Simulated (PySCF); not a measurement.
# Ca: atomic calculation

Ca, configuration 1s2 2s2 2p6 3s2 3p6 4s1 5s1, multiplicity 3. Computed at this level: unrestricted revPBE, def2-QZVPPD, non-relativistic, point nucleus (PySCF).

**Input file**
```python
from pyscf import gto, scf, dft, mp, cc
import basis_set_exchange as bse
mol = gto.M(atom="Ca 0 0 0", charge=0, spin=2, symmetry="D2h",
            basis=gto.basis.parse(bse.get_basis("def2-QZVPPD", elements=["Ca"], fmt="nwchem")))
mf = dft.UKS(mol, xc="PBE_R,PBE")
mf.irrep_nelec = {'Ag': (5, 3), 'B1u': (2, 2), 'B2u': (2, 2), 'B3u': (2, 2)}
mf.kernel()
```

The script is an equivalent of what the driver set up; the driver started from orbitals of its own, so the log can be shorter than this script's would be, and it computed the properties (radii, ⟨L²⟩, response) afterwards. It held the occupations shell by shell, which the script's counts by irreducible representation don't always enforce.

**The program's output (extracts)**
```
damping factor = 0
level_shift factor = 0
DIIS = <class 'pyscf.scf.diis.CDIIS'>
diis_start_cycle = 1
diis_space = 10
diis_damp = 0
SCF conv_tol = 1e-09
SCF conv_tol_grad = None
number electrons alpha = 11  beta = 9
XC functionals = PBE_R,PBE
    Y. Zhang and W. Yang.,  Phys. Rev. Lett. 80, 890 (1998)
    J. P. Perdew, K. Burke, and M. Ernzerhof.,  Phys. Rev. Lett. 77, 3865 (1996)
    J. P. Perdew, K. Burke, and M. Ernzerhof.,  Phys. Rev. Lett. 78, 1396 (1997)
cycle= 1 E= -677.320964344587  delta_E= -0.00532  |g|= 0.0169  |ddm|= 1.34
cycle= 2 E= -677.32099132169  delta_E= -2.7e-05  |g|= 0.00363  |ddm|= 0.127
cycle= 3 E= -677.320995840833  delta_E= -4.52e-06  |g|= 0.0015  |ddm|= 0.0467
cycle= 4 E= -677.320996549346  delta_E= -7.09e-07  |g|= 8.31e-06  |ddm|= 0.0124
cycle= 5 E= -677.320996549426  delta_E= -8.06e-11  |g|= 3.71e-07  |ddm|= 0.00042
converged SCF energy = -677.320996549426  <S^2> = 2.0000815  2S+1 = 3.0000543
```

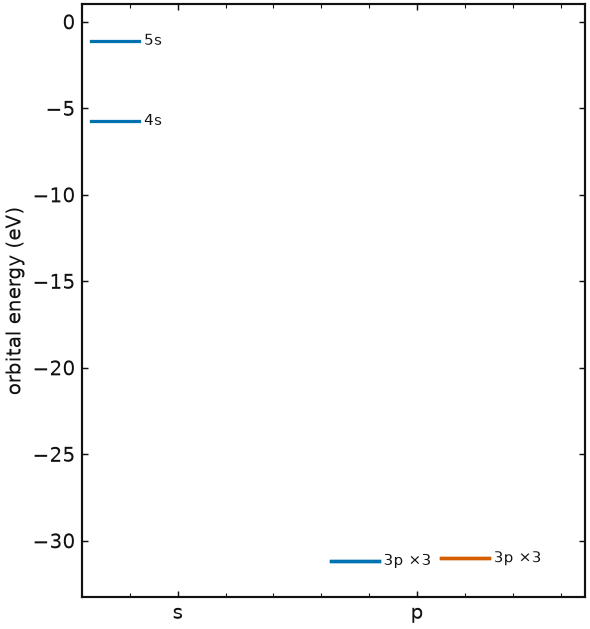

Figure 1. Orbital energies of the mean field, from the top down to −31.2 eV, by angular momentum, α spin at the left of each column and β at the right; ×n counts the orbitals under one label. Empty levels that the record names by l alone aren't drawn. The highest filled orbital is 5s α at −1.10 eV, the lowest empty one d α at −4.81 eV.

**Summary**

- outcome: converged
- total energy: −677.320997 hartree
- kinetic energy: 676.040633 hartree
- ⟨S²⟩: 2.000
- SCF iterations: 5
- hardware: 1 CPU thread, shared host
- CPU time: 1.2 s (integrals apart)

**Notes**

The driver held the occupations shell by shell, and empty d and p levels lie below the filled 5s. The script shown fixes the counts by irreducible representation only, so by itself it can fall to another configuration. This is not the ground configuration of the species. Caveats: unstable response matrix: no polarizability.
